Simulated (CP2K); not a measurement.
**NEXAFS of 2-ethynylpyridine from linear-response TDDFT**

Where do the core excitations of 2-ethynylpyridine lie (N K edge), and which settings decide that?

Calculated with CP2K 2026.2; linear-response TDDFT with core-valence separation, all-electron GAPW.

### Step 1. Starting point

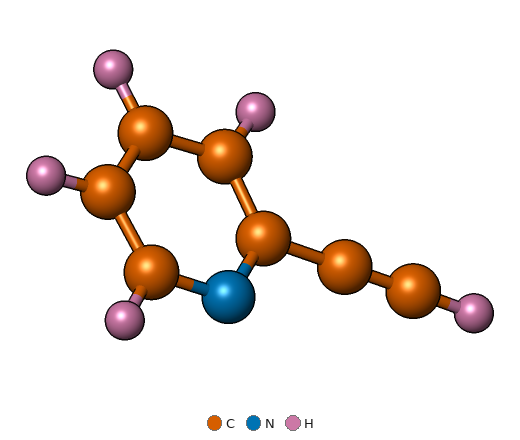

Start, viewed tilted; carbon orange, nitrogen blue, hydrogen pink.

Bond lengths: C1–C2 1.201 Å, C2–C3 1.429 Å, C3–C4 1.387 Å, C4–C5 1.392 Å, C5–C6 1.391 Å, C6–C7 1.386 Å, C3–N8 1.351 Å, C7–N8 1.350 Å, C1–H9 1.065 Å, C4–H10 1.084 Å, C5–H11 1.086 Å, C6–H12 1.084 Å, C7–H13 1.086 Å. Angles: C1–C2–C3 179.9°, C2–C1–H9 179.3°, C2–C3–C4 121.2°, C2–C3–N8 114.9°, C4–C3–N8 123.9°, C3–C4–C5 118.1°, C3–C4–H10 121.1°, C5–C4–H10 120.8°, C4–C5–C6 119.3°, C4–C5–H11 120.3°, C6–C5–H11 120.4°, C5–C6–C7 118.3°, C5–C6–H12 121.1°, C7–C6–H12 120.6°.

### Step 2. Geometry

The start structure is a rough guess, built from the bonding pattern.

run.inp

```
&GLOBAL
  PROJECT mol
  RUN_TYPE GEO_OPT
  PRINT_LEVEL LOW
  PREFERRED_DIAG_LIBRARY SCALAPACK
&END GLOBAL
&MOTION
  &GEO_OPT
    OPTIMIZER BFGS
    MAX_ITER 60
    MAX_FORCE 6.0E-4
    MAX_DR 6.0E-3
    RMS_DR 3.0E-3
  &END GEO_OPT
&END MOTION
&FORCE_EVAL
  &DFT
    BASIS_SET_FILE_NAME BASIS_MOLOPT_UZH
    POTENTIAL_FILE_NAME POTENTIAL_UZH
    CHARGE 0
    &MGRID
      CUTOFF 320
      REL_CUTOFF 40
    &END MGRID
    &SCF
      EPS_SCF 1.0E-6
      MAX_SCF 60
    &END SCF
    &XC
      &XC_FUNCTIONAL PBE
      &END XC_FUNCTIONAL
    &END XC
  &END DFT
  &SUBSYS
    &CELL
      ABC 15 15 15
      PERIODIC XYZ
    &END CELL
    &TOPOLOGY
      &CENTER_COORDINATES
      &END CENTER_COORDINATES
    &END TOPOLOGY
    &COORD
      C     3.244000   -0.732100   -0.416100
      C     2.073700   -0.503400   -0.271200
      C     0.680700   -0.234900   -0.099400
      C     0.221300    1.052900    0.135100
      C    -1.148800    1.242400    0.293100
      C    -2.000900    0.145900    0.211300
      C    -1.445300   -1.101900   -0.026300
      N    -0.121600   -1.318300   -0.183900
      H     4.278500   -0.947800   -0.546200
      H     0.908200    1.889700    0.194000
      H    -1.547400    2.235800    0.478100
      H    -3.072800    0.259600    0.329800
      H    -2.069700   -1.987900   -0.098400
    &END COORD
    &KIND C
      BASIS_SET TZV2P-MOLOPT-PBE-GTH-q4
      POTENTIAL GTH-PBE-q4
    &END KIND
    &KIND N
      BASIS_SET TZV2P-MOLOPT-PBE-GTH-q5
      POTENTIAL GTH-PBE-q5
    &END KIND
    &KIND H
      BASIS_SET TZV2P-MOLOPT-PBE-GTH-q1
      POTENTIAL GTH-PBE-q1
    &END KIND
  &END SUBSYS
&END FORCE_EVAL
```

The run is started by

```console
OMP_NUM_THREADS=2 cp2k.psmp -i run.inp -o run.out
```

Numbers of over 12 decimals in the logs are rounded to 6 here.

Log:

```text
 [... set-up and first SCF ...]
    21 DIIS/Diag.  0.14E-05    1.7     0.00000084       -52.6377647424  4.76E-13
  *** SCF run converged in    21 steps ***
  Electronic density on regular grids:        -38.0000000001       -0.0000000001
  Core density on regular grids:               37.9999999971       -0.0000000029
  Total charge density on r-space grids:       -0.0000000029
  Total charge density g-space grids:          -0.0000000029
  Overlap energy of the core charge distribution:               1.83179e-05
[...]
Total charge density on r-space grids:       -0.0000000023
  Total charge density g-space grids:          -0.0000000023
  Overlap energy of the core charge distribution:               1.43791e-05
  Self energy of the core charge distribution:               -125.201044
  Core Hamiltonian energy:                                     38.704551
  Hartree energy:                                              50.213735
  Exchange-correlation energy:                                -16.356455
  Total energy:                                               -52.639200
 ENERGY| Total FORCE_EVAL ( QS ) energy [hartree]            -52.639200
```

Run time: 4.5 min. Hardware: 2 threads of Arm Neoverse V2, shared host; peak memory 1.6 GiB; 7.6 min of CPU time.

The optimisation converged. Bond lengths (Å): C1–C2 1.214, C2–C3 1.432, C3–C4 1.409, C3–N8 1.356, C4–C5 1.393, C5–C6 1.396, C6–C7 1.399, C7–N8 1.341, C–H 1.069 to 1.093.

### Step 3. N K edge, PBEh(45%), aug-cc-pVDZ

One atom of each bonding pattern is excited: N8 (bonded to 2 C).

run.inp

```
&GLOBAL
  PROJECT mol
  RUN_TYPE ENERGY
  PRINT_LEVEL LOW
  PREFERRED_DIAG_LIBRARY SCALAPACK
&END GLOBAL
&FORCE_EVAL
  &DFT
    BASIS_SET_FILE_NAME EMSL_BASIS_SETS
    POTENTIAL_FILE_NAME POTENTIAL
    AUTO_BASIS RI_XAS MEDIUM
    CHARGE 0
    &MGRID
      CUTOFF 300
      REL_CUTOFF 50
      NGRIDS 5
    &END MGRID
    &QS
      METHOD GAPW
    &END QS
    &POISSON
      PERIODIC NONE
      PSOLVER WAVELET
    &END POISSON
    &SCF
      SCF_GUESS ATOMIC
      EPS_SCF 1.0E-07
      MAX_SCF 60
    &END SCF
    &XC
      &XC_FUNCTIONAL
        &HYB_GGA_XC_PBEH
          _BETA 0.45
        &END HYB_GGA_XC_PBEH
      &END XC_FUNCTIONAL
      &HF
        FRACTION 0.45
        &MEMORY
          MAX_MEMORY 4800
        &END MEMORY
      &END HF
    &END XC
    &XAS_TDP
      &DONOR_STATES
        DEFINE_EXCITED BY_INDEX
        ATOM_LIST 8
        STATE_TYPES 1s
        N_SEARCH 8
        LOCALIZE
      &END DONOR_STATES
      TAMM_DANCOFF T
      N_EXCITED 30
      GRID N 150 200
      &KERNEL
        RI_REGION 3
        &XC_FUNCTIONAL
          &HYB_GGA_XC_PBEH
            _BETA 0.45
          &END HYB_GGA_XC_PBEH
        &END XC_FUNCTIONAL
        &EXACT_EXCHANGE
          FRACTION 0.45
        &END EXACT_EXCHANGE
      &END KERNEL
    &END XAS_TDP
    &LOCALIZE
    &END LOCALIZE
  &END DFT
  &SUBSYS
    &CELL
      ABC 16 16 16
      PERIODIC NONE
    &END CELL
    &TOPOLOGY
      &CENTER_COORDINATES
      &END CENTER_COORDINATES
    &END TOPOLOGY
    &COORD
      C     3.272574   -0.699290   -0.412241
      C     2.079331   -0.513988   -0.285740
      C     0.678194   -0.269591   -0.118092
      C     0.217403    1.037387    0.135234
      C    -1.149730    1.245426    0.302575
      C    -2.011046    0.150001    0.219476
      C    -1.459785   -1.110231   -0.036319
      N    -0.150162   -1.339977   -0.208124
      H     4.320272   -0.879585   -0.528624
      H     0.929941    1.858386    0.196632
      H    -1.534724    2.246512    0.496015
      H    -3.086753    0.264240    0.348109
      H    -2.105516   -1.989288   -0.108902
    &END COORD
    &KIND C
      BASIS_SET aug-cc-pVDZ
      POTENTIAL ALL
    &END KIND
    &KIND N
      BASIS_SET aug-cc-pVDZ
      POTENTIAL ALL
    &END KIND
    &KIND H
      BASIS_SET aug-cc-pVDZ
      POTENTIAL ALL
    &END KIND
  &END SUBSYS
&END FORCE_EVAL
```

Log:

```text
[banner, memory and clock lines left out]
 [... set-up lines ...]
 [... banner ...]
 TOTAL NUMBERS AND MAXIMUM NUMBERS
  Total number of            - Atomic kinds:                                   3
                             - Atoms:                                         13
                             - Shell sets:                                    89
                             - Shells:                                        97
                             - Primitive Cartesian functions:                171
                             - Cartesian basis functions:                    245
                             - Spherical basis functions:                    229
  Maximum angular momentum of the orbital basis functions:                     2
 SCF PARAMETERS         Density guess:                                    ATOMIC
                        max_scf:                                              60
                        max_scf_history:                                       0
                        max_diis:                                              4
                        eps_scf:                                        1.00E-07
                        eps_scf_history:                                0.00E+00
                        eps_diis:                                       1.00E-01
                        eps_eigval:                                     1.00E-05
                        level_shift [a.u.]:                             0.000000
                        Mixing method:                           DIRECT_P_MIXING
                        No outer SCF
 Extrapolation method: initial_guess
 Number of electrons:                                                         54
 Number of occupied orbitals:                                                 27
 Number of molecular orbitals:                                                27
 Number of orbital functions:                                                229
 Number of independent orbital functions:                                    229
 SCF WAVEFUNCTION OPTIMIZATION
  Step     Update method      Time    Convergence         Total energy    Change
     1 P_Mix/Diag. 0.40E+00   23.5     7.19633566      -326.5125595183 -3.27E+02
     2 P_Mix/Diag. 0.40E+00    5.5     3.88176182      -325.2673454099  1.25E+00
     3 P_Mix/Diag. 0.40E+00    5.6     2.29607445      -324.6938447055  5.74E-01
     4 P_Mix/Diag. 0.40E+00    6.0     1.42951267      -324.4163281846  2.78E-01
     5 P_Mix/Diag. 0.40E+00    5.9     0.91264343      -324.2746669930  1.42E-01
     6 P_Mix/Diag. 0.40E+00    6.0     0.59086870      -324.1989034467  7.58E-02
     7 P_Mix/Diag. 0.40E+00    5.8     0.38549532      -324.1568827536  4.20E-02
     8 P_Mix/Diag. 0.40E+00    5.6     0.25269675      -324.1329556598  2.39E-02
     9 P_Mix/Diag. 0.40E+00    5.7     0.16617502      -324.1190828203  1.39E-02
    10 P_Mix/Diag. 0.40E+00    5.7     0.10955039      -324.1109422221  8.14E-03
    11 P_Mix/Diag. 0.40E+00    5.8     0.07237647      -324.1061277946  4.81E-03
    12 DIIS/Diag.  0.38E-03    5.7     0.05725679      -324.1032661005  2.86E-03
    13 DIIS/Diag.  0.14E-04    6.2     0.00006848      -324.0990171920  4.25E-03
    14 DIIS/Diag.  0.52E-05    6.2     0.00002709      -324.0990171928 -8.33E-10
    15 DIIS/Diag.  0.32E-05    5.8     0.00001271      -324.0990171930 -1.27E-10
    16 DIIS/Diag.  0.64E-06    5.7     0.00000495      -324.0990171930 -2.31E-11
    17 DIIS/Diag.  0.41E-06    5.9     0.00000091      -324.0990171930 -1.31E-12
    18 DIIS/Diag.  0.38E-06    5.9     0.00000038      -324.0990171930 -5.68E-14
    19 DIIS/Diag.  0.12E-06    5.7     0.00000023      -324.0990171930 -5.12E-13
    20 DIIS/Diag.  0.75E-07    5.7     0.00000004      -324.0990171930  3.41E-13
  *** SCF run converged in    20 steps ***
  Electronic density on regular grids:        -39.1027679888       14.8972320112
  Core density on regular grids:               54.0000000000       -0.0000000000
  Hard and soft densities (Lebedev):         -316.8273993980     -301.9301668507
  Total Rho_soft + Rho1_hard - Rho1_soft      -54.0000005361
  Total charge density (r-space):              -0.0000005361
  Total Rho_soft + Rho0_soft (g-space):        -0.0000006089
  Overlap energy of the core charge distribution:               6.25565e-05
  Self energy of the core charge distribution:               -258.641173
  Core Hamiltonian energy:                                    -56.695403
  Hartree energy:                                             102.958692
  Exchange-correlation energy:                                -10.077958
  Hartree-Fock Exchange energy:                               -20.050025
  GAPW| Exc from hard and soft atomic rho1:                   -16.143004
  GAPW| local Eh = 1 center integrals:                        -65.450209
  Total energy:                                              -324.099017
  !===========================================================================!
  !                              XAS TDP                                      !
  !    Starting TDDFPT driven X-rays absorption spectroscopy calculations     !
  !===========================================================================!
  # Create and initialize the XAS_TDP environment
 LOCALIZE| The spread relative to a set of orbitals is computed
 LOCALIZE| Orbitals to be localized: Those with index between          1 and        8
 LOCALIZE| Spread defined by the Berry phase operator
 LOCALIZE| Optimal unitary transformation generated by Jacobi algorithm
  XAS_TDP| Reference calculation: Restricted Closed-Shell Kohn-Sham
  XAS_TDP| Tamm-Dancoff Approximation (TDA): On
  XAS_TDP| Transition Dipole Representation: VELOCITY
  XAS_TDP| EPS_PGF_XAS: 1.0E-05 (= EPS_PGF_ORB)
  XAS_TDP| EPS_FILTER: 1.0E-10
  XAS_TDP| Radial Grid(s) Info: Kind,  na,  nr
                                   N, 150, 200
  XAS_TDP| RI Region's Radius:  3.00 Ang
  XAS_TDP| XC Kernel Functional(s) used for the kernel:
 [... set-up lines ...]
  XAS_TDP| Exact Exchange Kernel: Yes
  EXACT_EXCHANGE| Scale: 0.450
  EXACT_EXCHANGE| Potential : Coulomb
  EXACT_EXCHANGE| EPS_SCREENING: 1.0E-08
  XAS_TDP| Overlap matrix occupation:  1.00
  # Localizing core orbitals for better identification
    Spread Functional     sum_in -w_i ln(|z_in|^2)    sum_in w_i(1-|z_in|^2)
                          sum_in w_i(1-|z_in|^2)/n
    Initial Spread (Berry) :                 1.7463299243        1.7356168899
                                             0.2169521112
    Localization by iterative Jacobi rotation
    Localization  for spin   1 converged in      2 iterations
    Spread Functional     sum_in -w_i ln(|z_in|^2)    sum_in w_i(1-|z_in|^2)
                          sum_in w_i(1-|z_in|^2)/n
    Total Spread (Berry) :                   0.7601581756        0.7596337622
                                             0.0949542203
  # Diagonalize localized MOs wrt the KS matrix in the subspace of each excited
    atom for better donor state identification.
  # Assign the relevant subset of the    8  lowest energy MOs to excited atoms
                    Associated    Associated        Distance to   MO spread (Ang^2)
  Spin  MO index    atom index     atom kind    MO center (Ang)   -w_i ln(|z_ij|^2)
     1         1             8             N          1.840E-04           1.985E-02
  # Integrating the xc kernel on the atomic grids ...
      Excited atom, natoms in RI_REGION:
                 8                    8
  # Computing the RI 3-center Coulomb integrals ...
  # Computing the RI 3-center Exchange integrals for batch    1(/   1) of 1 atoms of kind: N
  # Start of calculations for donor state of type 1s for atom   8 of kind N
    The following localized MO(s) have been associated with the donor state(s)
    based on the overlap with the components of a minimal STO basis:
                                             Spin   MO index     overlap(sum)
                                                1          1          0.99063
    The next best overlap for spin 1 is 0.00000 for MO with index    1
    Mulliken population analysis retricted to the associated MO(s) yields:
                                                  Spin  MO index     charge
                                                     1         1      0.990
    Calculations done:
    First singlet XAS excitation energy (eV):                394.669004
  !===========================================================================!
  !     End of TDDFPT driven X-rays absorption spectroscopy calculations      !
  !===========================================================================!
 ENERGY| Total FORCE_EVAL ( QS ) energy [hartree]           -324.099017
```

Wall time 2.4 min (2 threads); peak memory 3.5 GiB; 4.1 min of CPU time.

229 basis functions. The leading line of an atom is its first one with 35 % of the strongest within 2.5 eV of its lowest line over the strength cut. The first lines with a strength over 0.0015, states within 0.01 eV together:

| atom | energy (eV) | states | strength, one atom |
| --- | --- | --- | --- |
| N8 (bonded to 2 C) | 394.67 | 1 | 0.0509 |
|  | 399.82 | 1 | 0.0041 |
|  | 401.70 | 1 | 0.0032 |
|  | 402.13 | 1 | 0.0038 |
|  | 402.28 | 1 | 0.0031 |
|  | 402.40 | 1 | 0.0042 |
|  | 403.32 | 1 | 0.0022 |

On this uncorrected scale the thresholds (GW2X ionisation energy less its shift, from the run below) lie at N8 400.8 eV; lines above them are discretised continuum.

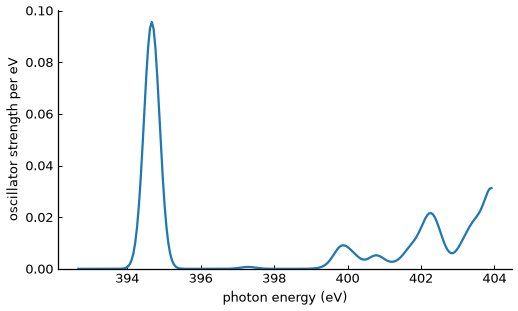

The N K spectrum of all atoms, Gaussian full width 0.5 eV.

### Step 4. GW2X correction, N K edge

Changed: GW2X switched on. The orbitals of the earlier run with this functional and basis are copied in, so most of the SCF is skipped.

run.inp: that of step 3 with these lines changed.

```diff
@@ -25,3 +25,3 @@
     &SCF
-      SCF_GUESS ATOMIC
+      SCF_GUESS RESTART
       EPS_SCF 1.0E-07
@@ -64,2 +64,4 @@
       &END KERNEL
+      &GW2X
+      &END GW2X
     &END XAS_TDP
```

Log:

```text
 [... SCF ...]
 Total energy:                                              -324.099017
 [...]
  # Start of calculations for donor state of type 1s for atom   8 of kind N
    The following localized MO(s) have been associated with the donor state(s)
    based on the overlap with the components of a minimal STO basis:
                                             Spin   MO index     overlap(sum)
                                                1          1          0.99063
    The next best overlap for spin 1 is 0.00000 for MO with index    1
    Mulliken population analysis retricted to the associated MO(s) yields:
                                                  Spin  MO index     charge
                                                     1         1      0.990
    - GW2X correction for donor MO with spin  1 and MO index    1:
                             iteration                convergence (eV)
                                     1                       13.737530
                                     2                        4.281292
                                     3                        0.132416
                                     4                        0.000101
      Final GW2X shift for this donor MO (eV):   4.637171
    Calculations done:
    First singlet XAS excitation energy (eV):                399.306176
    Ionization potentials for XPS (GW2X):                    405.482580
  !===========================================================================!
  !     End of TDDFPT driven X-rays absorption spectroscopy calculations      !
  !===========================================================================!
 ENERGY| Total FORCE_EVAL ( QS ) energy [hartree]           -322.383640
```

Wall time 41 s (2 threads); peak memory 3.7 GiB; 72 s of CPU time.

The closing ENERGY line (-322.384 Ha) differs from the SCF total energy (-324.099 Ha); it is printed after the GW2X step and isn't used here.

Against PBEh(45%) in aug-cc-pVDZ, the leading line moves by +4.64 eV, to 399.31 eV.

| atom | GW2X shift (eV) | core ionisation energy (eV) | leading line (eV) | term value (eV) |
| --- | --- | --- | --- | --- |
| N8 | 4.64 | 405.48 | 399.31 | 6.17 |

[end of part 1 of 2]

[Banner, clock and machine lines of the logs are left out without a mark of their own.]

[Logs are printed without paths, hosts, clocks, repeated set-up lines and the standing remarks that a program may print on its own settings, such as how far it seeks lower states.]

[Hosts, paths, dates, database ids (printed as entryN), source tags and the programs' standing remarks are cut or masked in the printed files.]
